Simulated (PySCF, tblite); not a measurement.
# C₇H₇BrO₂: geometry, infrared bands and NMR shifts

Aim: predict the infrared bands and NMR shifts of C₇H₇BrO₂ (`CCc1coc(C(=O)Br)c1`).

Programs: tblite 0.8.0 and PySCF 2.14.0, with density-fitted response routines of our own. Each step states its level of theory. These are calculated values for one molecule in the gas phase, unless marked as measured. Atoms are numbered from 0 throughout.

**1. The starting structure**

17 atoms, charge 0, multiplicity 1; geometry from: force field or distance geometry start.

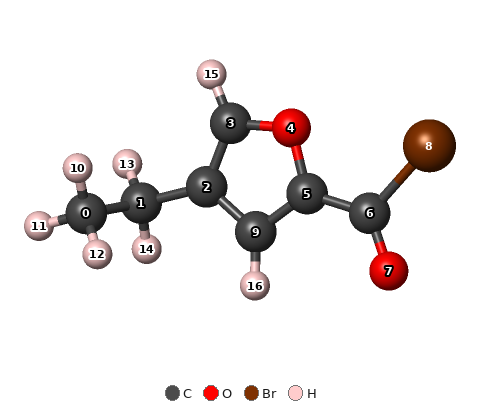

The starting geometry (carbon dark grey, oxygen red, bromine brown, hydrogen pink), atoms numbered.

**2. Optimising the geometry with GFN2-xTB**

What the job is given:

```
{"job": {"kind": "relax", "xc": "GFN2-xTB", "basis": "xTB"}, "charge": 0, "multiplicity": 1}
C     -2.504200     0.318700     0.682700
C     -1.740700    -0.593900    -0.255000
C     -0.297900    -0.199400    -0.374600
C      0.238200     0.658700    -1.327800
O      1.574300     0.784600    -1.125400
C      1.913500     0.016900    -0.056800
C      3.287200    -0.038600     0.386700
O      3.707300    -0.690700     1.344800
Br     4.610300     0.971700    -0.556800
C      0.781100    -0.605000     0.442100
H     -2.507400     1.351800     0.314900
H     -3.558700    -0.008100     0.758600
H     -2.089300     0.321900     1.701700
H     -2.207300    -0.601900    -1.236000
H     -1.795600    -1.617600     0.135000
H     -0.176600     1.212000    -2.135900
H      0.758900    -1.269300     1.291900
```

Run with:

```bash
> OMP_NUM_THREADS=1 python probes_run.py task.json out
```

One launch serves the whole session: the jobs run in the order shown.

The program printed:

```text
step      E/eV     max force
  0    -837.07749    3.044
  1    -837.12549    3.517
  2    -837.19862    0.662
  3    -837.21146    0.407
  4    -837.22924    0.332
  5    -837.23575    0.298
  6    -837.24004    0.276
  7    -837.24410    0.220
  8    -837.24733    0.185
  9    -837.24940    0.150
 10    -837.25079    0.110
 11    -837.25179    0.080
 12    -837.25246    0.063
 13    -837.25293    0.066
 14    -837.25338    0.069
 15    -837.25391    0.064
 16    -837.25452    0.069
 17    -837.25518    0.066
 18    -837.25587    0.057
 19    -837.25650    0.055
 20    -837.25694    0.038
 21    -837.25716    0.033
 22    -837.25728    0.028
 23    -837.25736    0.021
 24    -837.25744    0.021
 25    -837.25750    0.022
 26    -837.25756    0.022
 27    -837.25762    0.020
 28    -837.25771    0.024
 29    -837.25782    0.026
 30    -837.25793    0.026
 31    -837.25802    0.024
 32    -837.25810    0.021
 33    -837.25817    0.018
 34    -837.25821    0.014
 35    -837.25824    0.014
 36    -837.25828    0.017
 37    -837.25831    0.014
 38    -837.25834    0.014
 39    -837.25837    0.015
 40    -837.25840    0.014
 41    -837.25842    0.013
 42    -837.25845    0.012
 43    -837.25848    0.015
 44    -837.25852    0.018
 45    -837.25857    0.016
 46    -837.25861    0.017
 47    -837.25866    0.016
 48    -837.25870    0.016
 49    -837.25874    0.012
 50    -837.25876    0.008
```

Relaxation path: (not every step is listed)

```
step  energy from step 0 (eV)  largest force (eV/Å)
   0                   0.0000                3.0442
   1                  -0.0480                3.5172
   2                  -0.1211                0.6623
   3                  -0.1340                0.4065
   4                  -0.1517                0.3319
   5                  -0.1583                0.2975
   6                  -0.1626                0.2756
   7                  -0.1666                0.2205
   8                  -0.1698                0.1849
  11                  -0.1743                0.0804
  14                  -0.1759                0.0690
  17                  -0.1777                0.0663
  20                  -0.1794                0.0384
  23                  -0.1799                0.0205
  26                  -0.1801                0.0221
  29                  -0.1803                0.0256
  32                  -0.1806                0.0211
  35                  -0.1807                0.0140
  38                  -0.1808                0.0139
  41                  -0.1809                0.0133
  44                  -0.1810                0.0179
  45                  -0.1811                0.0162
  46                  -0.1811                0.0168
  47                  -0.1812                0.0160
  48                  -0.1812                0.0158
  49                  -0.1812                0.0122
  50                  -0.1813                0.0082
```

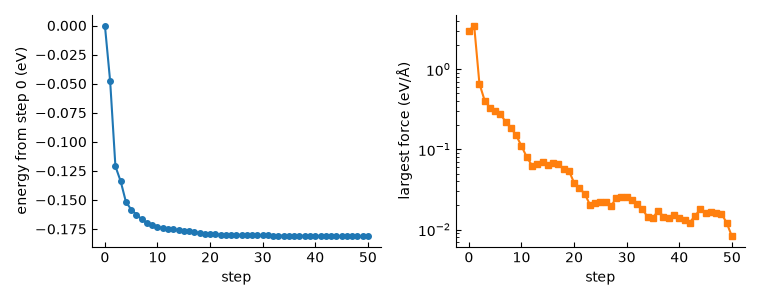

Energy and force, step by step.

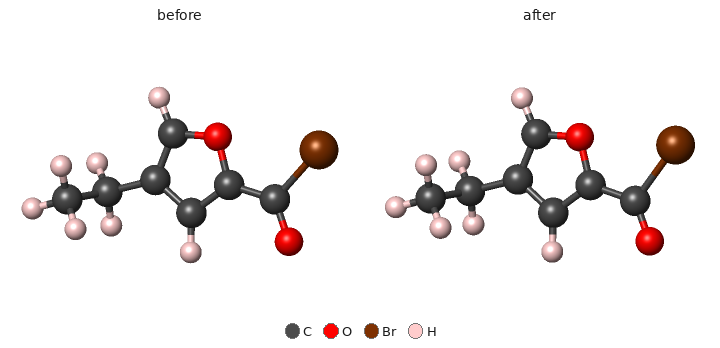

Before and after, at one scale.

Distances of close pairs at the start and the end, largest changes first:

| bond | before (Å) | after (Å) | change (Å) |
| --- | --- | --- | --- |
| C6–Br8 | 1.914 | 1.972 | +0.059 |
| C6–O7 | 1.233 | 1.188 | -0.045 |
| C3–O4 | 1.357 | 1.329 | -0.028 |
| C0–H11 | 1.107 | 1.087 | -0.020 |
| C0–C1 | 1.515 | 1.530 | +0.015 |
| C2–C3 | 1.390 | 1.375 | -0.015 |
| C0–H12 | 1.100 | 1.087 | -0.013 |
| C5–C6 | 1.445 | 1.432 | -0.013 |

The next job starts from the end point, and lists it.

**3. Vibrational analysis with GFN2-xTB**

What the job is given:

```
{"job": {"kind": "ir", "xc": "GFN2-xTB", "basis": "xTB"}, "charge": 0, "multiplicity": 1}
C     -2.467691     0.337042     0.685100
C     -1.732425    -0.607387    -0.268221
C     -0.296391    -0.225592    -0.389568
C      0.268168     0.633791    -1.302428
O      1.573349     0.776858    -1.097687
C      1.896298     0.011351    -0.034233
C      3.242124    -0.056317     0.450537
O      3.677224    -0.666975     1.372158
Br     4.457001     1.053924    -0.636255
C      0.766659    -0.630042     0.440573
H     -2.426419     1.358587     0.314451
H     -3.509835     0.041616     0.773774
H     -2.014766     0.309842     1.673395
H     -2.201835    -0.568762    -1.252371
H     -1.802774    -1.628448     0.109411
H     -0.164558     1.176697    -2.120461
H      0.728871    -1.304157     1.271913
```

The program printed:

```text
mode    cm-1     km/mol
  1      27.9      0.17
  2      44.5      0.17
  3     100.9      0.30
  4     115.5      0.56
  5     179.1      0.92
  6     197.8      0.48
  7     247.0      0.64
  8     324.7      2.65
  9     352.3      3.46
 10     394.3      0.40
 11     520.3      5.36
 12     550.0     19.72
 13     623.8     10.11
 14     651.4      4.07
 15     668.7     20.37
 16     755.9    185.56
 17     785.0     13.46
 18     820.6      7.98
 19     845.9      2.88
 20     967.5     11.56
 21     972.4      1.68
 22    1038.4      4.13
 23    1060.4      3.15
 24    1082.4      6.88
 25    1120.9     36.97
 26    1136.8     22.62
 27    1232.1      2.18
 28    1246.6     33.94
 29    1295.1    117.05
 30    1318.7     10.17
 31    1383.5     96.92
 32    1409.7      1.57
 33    1463.4    114.92
 34    1475.6     24.54
 35    1496.3      5.13
 36    1501.1     11.86
 37    1574.8      9.37
 38    1811.4    562.70
 39    2990.8     16.95
 40    2997.4     21.01
 41    3040.7     35.44
 42    3043.0     32.86
 43    3047.1     31.71
 44    3167.1      0.21
 45    3189.2      0.35
```

Which atoms move in the most intense modes:

```
cm⁻¹  km/mol                                atoms
 756   185.6                     C6 48 %, O4 19 %
1121    37.0          H16 43 %, C9 11 %, H13 10 %
1247    33.9           C3 32 %, O4 23 %, H14 16 %
1295   117.0                     C5 56 %, O4 15 %
1384    96.9   C2 43 %, C9 20 %, C3 13 %, C5 11 %
1463   114.9  C5 38 %, C2 17 %, C9 15 %, H13 12 %
1811   562.7                     C6 61 %, O7 37 %
3041    35.4                   H10 51 %, H12 38 %
```

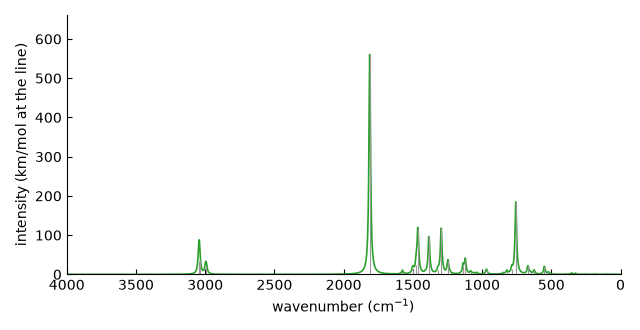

The infrared spectrum from these modes, unscaled. Lines are broadened to a width of 14 cm⁻¹ (Lorentzian).

**4. Shielding tensors: PBE0/pcSseg-1**

Settings changed since step 3:

```diff
@@ -1,2 +1,2 @@
-{"job": {"kind": "ir", "xc": "GFN2-xTB", "basis": "xTB"}, "charge": 0, "multiplicity": 1}
+{"job": {"kind": "nmr", "xc": "PBE0", "basis": "pcSseg-1"}, "charge": 0, "multiplicity": 1}
 C     -2.467691     0.337042     0.685100
```

With the program's defaults for keys left out, this is: GIAO PBE0/pcSseg-1 NMR shielding, non-relativistic, gas phase.

The program printed:

```text
coarse grid: 71256 points
cycle   1  E = -2994.2833793973  dE =  7.225e-01  |g| = 1.110e+00  |ddm| = 4.143e+00
cycle   2  E = -2993.6138808209  dE =  6.695e-01  |g| = 2.076e+00  |ddm| = 2.589e+00
cycle   3  E = -2994.4145327932  dE = -8.007e-01  |g| = 4.248e-01  |ddm| = 2.228e+00
cycle   4  E = -2994.4452985012  dE = -3.077e-02  |g| = 1.761e-01  |ddm| = 5.548e-01
cycle   5  E = -2994.4511944092  dE = -5.896e-03  |g| = 5.384e-02  |ddm| = 1.890e-01
cycle   6  E = -2994.4516652649  dE = -4.709e-04  |g| = 2.040e-02  |ddm| = 6.242e-02
cycle   7  E = -2994.4517686857  dE = -1.034e-04  |g| = 4.284e-03  |ddm| = 2.274e-02
cycle   8  E = -2994.4517723842  dE = -3.698e-06  |g| = 1.441e-03  |ddm| = 4.581e-03
final grid: 151552 points
cycle   9  E = -2994.4518037504  dE =  6.087e-07  |g| = 2.260e-03  |ddm| = 4.108e-03
cycle  10  E = -2994.4518008699  dE =  2.880e-06  |g| = 4.268e-03  |ddm| = 6.124e-03
cycle  11  E = -2994.4518048505  dE = -3.981e-06  |g| = 6.281e-04  |ddm| = 4.379e-03
cycle  12  E = -2994.4518049286  dE = -7.816e-08  |g| = 6.638e-05  |ddm| = 5.581e-04
cycle  13  E = -2994.4518049296  dE = -9.500e-10  |g| = 1.434e-05  |ddm| = 6.756e-05
converged SCF energy = -2994.4518049296

GIAO shielding tensors (ppm)
atom      isotropic    diamagn.    paramagn.     s11        s22        s33       span
  0 C      165.231     246.349     -81.118    151.952    157.914    185.829     33.877
  1 C      163.940     243.812     -79.872    152.538    165.702    173.581     21.043
  2 C       45.957     263.229    -217.272    -23.613     14.826    146.658    170.271
  3 C       33.777     252.173    -218.396    -45.559     42.604    104.288    149.847
  4 O       15.786     396.850    -381.063   -140.745    -36.995    225.098    365.843
  5 C       36.909     261.811    -224.901    -26.905     45.146     92.487    119.392
  6 C       15.645     240.986    -225.341    -68.883     44.460     71.358    140.240
  7 O     -228.088     395.757    -623.844   -642.985   -272.392    231.114    874.099
  8 Br    1642.915    3121.505   -1478.590    794.680   1350.954   2783.112   1988.432
  9 C       57.274     251.678    -194.404    -26.038     39.549    158.312    184.350
 10 H       30.655      29.722       0.933     26.451     29.688     35.826      9.375
 11 H       30.303      27.454       2.849     26.135     26.704     38.071     11.936
 12 H       30.443      30.060       0.383     26.077     29.802     35.451      9.374
 13 H       29.077      29.657      -0.580     24.305     28.167     34.759     10.454
 14 H       29.123      30.013      -0.891     24.427     28.168     34.774     10.348
 15 H       24.054      32.143      -8.089     20.730     24.548     26.883      6.152
 16 H       24.137      34.461     -10.324     21.553     23.367     27.491      5.938
```

Run time: 81 s. Hardware: 1 thread of Arm Neoverse N1, shared host; peak memory 1.1 GiB.

Shifts follow as δ = σ(reference) − σ, with reference shieldings (ppm) from runs at the same level and on the same kind of geometry: 1H TMS 31.72, 13C TMS 186.9, 17O H2O 336.1, 79Br HBr 2622. The references are single molecules in the gas phase, so shifts against H2O, NH3, PH3, H3PO4 or CFCl3 are not on the usual liquid scales and can be off by tens of ppm. Atoms listed in one row are averaged.

| atoms | environment | σ (ppm) | δ (ppm) | δ scaled to CDCl3 |
| --- | --- | --- | --- | --- |
| C6 | carbonyl carbon | 15.6 | 171.3 | 150.4 |
| C3 | aromatic CH next to the ring oxygen | 33.8 | 153.1 | 147.6 |
| C5 | substituted aromatic carbon next to the ring oxygen | 36.9 | 150.0 | 144.5 |
| C2 | substituted aromatic carbon | 46.0 | 141.0 | 135.7 |
| C9 | aromatic CH | 57.3 | 129.7 | 124.6 |
| C1 | sp3 CH2 on an aromatic ring | 163.9 | 23.0 | 20.5 |
| C0 | methyl carbon | 165.2 | 21.7 | 19.3 |
| H15 | hydrogen on an aromatic CH next to the ring oxygen | 24.05 | 7.66 | 7.33 |
| H16 | hydrogen on an aromatic CH | 24.14 | 7.58 | 7.25 |
| H13, H14 | hydrogen on an sp3 CH2 on an aromatic ring | 29.10 | 2.62 | 2.57 |
| H10, H11, H12 | hydrogen on a methyl carbon | 30.47 | 1.25 | 1.28 |
| O7 | carbonyl oxygen | -228.1 | 564.2 | – |
| O4 | aromatic ring oxygen | 15.8 | 320.3 | – |
| Br8 | bromine bonded to C | 1643 | 979 | – |

The scaled column applies a straight-line fit of computed shieldings to shifts measured in CDCl3, with any fitted terms for Cl, Br or S neighbours (root-mean-square error 0.16 ppm for H, 1.9 ppm for C).

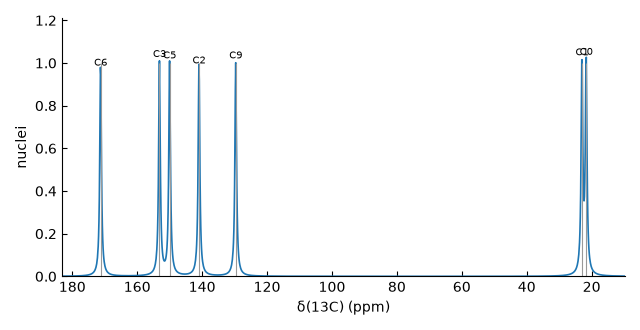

13C lines at the computed shifts, without couplings. Lines are broadened to a width of 0.60 ppm (Lorentzian).

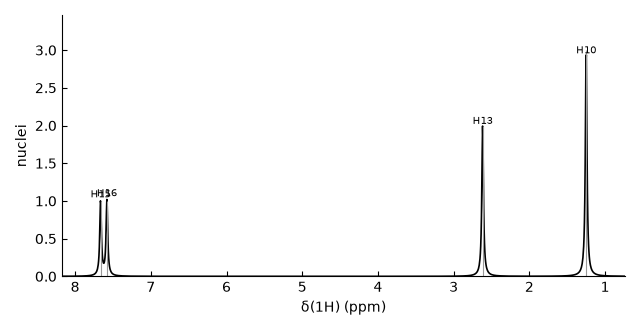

1H lines at the computed shifts, without couplings. Lines are broadened to a width of 0.03 ppm (Lorentzian).

The run also stored atomic charges by several schemes (e):

```csv
atoms,Mulliken,IAO,Hirshfeld,ESP fit
C0,-0.27,-0.41,-0.11,-0.15
C1,-0.11,-0.26,-0.06,0.17
C2,-0.33,-0.04,-0.01,-0.26
C3,0.25,0.03,0.04,0.10
O4,-0.35,-0.20,-0.04,-0.28
C5,0.22,0.09,0.03,0.27
C6,0.28,0.31,0.14,0.24
O7,-0.30,-0.35,-0.20,-0.33
Br8,-0.17,-0.09,-0.09,-0.11
C9,-0.02,-0.17,-0.05,-0.20
```

IAO charges:

C0 -0.41; C1 -0.26; C2 -0.04; C3 0.03; O4 -0.20; C5 0.09; C6 0.31; O7 -0.35; Br8 -0.09; C9 -0.17; H10 0.14; H11 0.14; H12 0.14; H13 0.15; H14 0.15; H15 0.18; H16 0.18

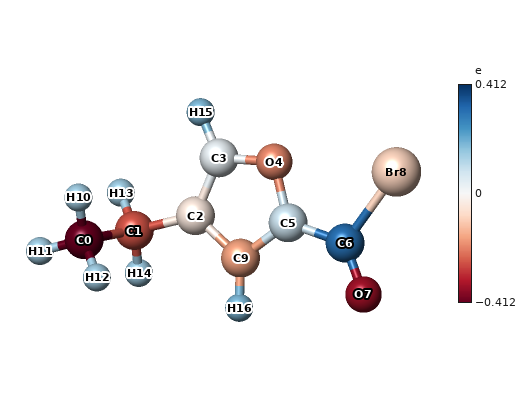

IAO charges, as colours on the atoms.

Mayer bond orders: C0–C1 1.05, C1–C2 1.04, C2–C3 1.53, C3–O4 1.13, O4–C5 1.03, C5–C6 0.91, C6–O7 2.03, C6–Br8 1.00, C5–C9 1.41, C9–C2 1.32.

Ring of atoms C2, C3, O4, C5, C9: NICS(0) -11.0, NICS(1) -10.2, NICS(1)zz -23.9 ppm (means of both faces).

**5. Outcome**

```
                                                              quantity                                              value
                             strongest single infrared mode (GFN2-xTB)                              1811 cm⁻¹, 563 km/mol
                                          zero-point energy (GFN2-xTB)                                      77.6 kcal/mol
                                13C shifts against TMS (PBE0/pcSseg-1)  171.3, 153.1, 150.0, 141.0, 129.7, 23.0, 21.7 ppm
1H shifts against TMS (PBE0/pcSseg-1, means over atoms taken as alike)                         7.66, 7.58, 2.62, 1.25 ppm
                                17O shifts against H2O (PBE0/pcSseg-1)                                   564.2, 320.3 ppm
                               79Br shifts against HBr (PBE0/pcSseg-1)                                            979 ppm
```

What this shows: Relaxing lowered the energy by 0.181 eV in 50 steps; the close pair that moved most is C6–Br8, from 1.914 to 1.972 Å. No mode is imaginary among the 45: a minimum at this level. The strongest single mode, at 1811 cm⁻¹, moves mainly C6 and O7. GFN2-xTB is a fitted tight-binding method: band positions and strengths are rough. Its intensities can rank the bands wrongly. C6 stands next to heavy halogen, whose spin-orbit shielding this run leaves out, so the computed shift lies too far downfield, most of all for carbon beside Br or I. At PBE0/pcSseg-1: The largest span, 1988 ppm, is at Br8, where the paramagnetic term is -1479 ppm. NICS(1)zz of -24 ppm above the planar ring from C2 marks a diatropic (aromatic) ring current. Spin-orbit coupling is left out, which matters for shieldings and couplings at and beside the heavy atoms.
